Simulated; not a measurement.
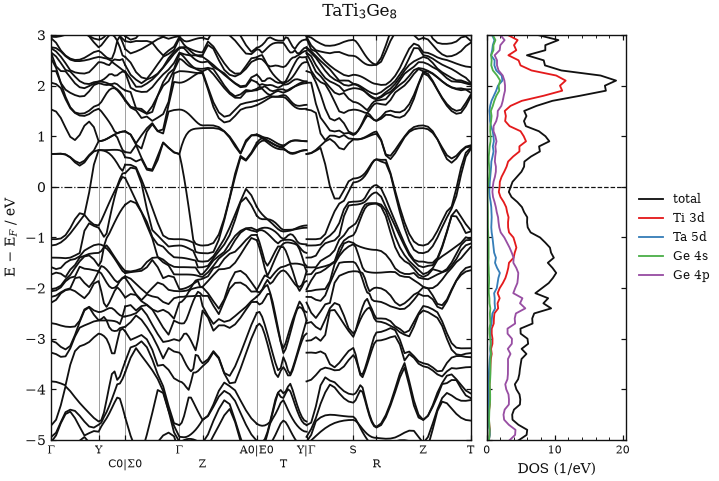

Band structure and density of states of TaTi3Ge8, space group C222, 12 atoms in the cell. DFT PBE, scalar-relativistic, plane waves, PAW, no spin polarisation, 10×10×4 k mesh, Gaussian smearing of 0.1 eV. Energies are counted from the Fermi level. The partial curves are projected on Löwdin-orthogonalised atomic shells.

A metal: 4 bands cross the Fermi level along this path. At Z the nearest levels lie 1.16 eV below and 1.16 eV above the Fermi level. The density of states at the Fermi level is about 3.7 per eV and cell (mean within 0.25 eV), or 0.31 per atom. By projected weight, the states within 0.3 eV of the Fermi level are Ti 3d (55 %), Ge 4p (25 %) and Ta 5d (10 %).

The structure is an invented one, so it need not be a known or stable phase. Spin-orbit coupling is left out, which matters for Ta.

The PBE single point behind this (12 atoms in its input) took 4.2 min of wall time on 4 threads of Intel Xeon at 2.5 GHz (Skylake/Cascade Lake), with a peak memory of 2.5 GiB. The host was shared, so the time is rough. The program was a development build.
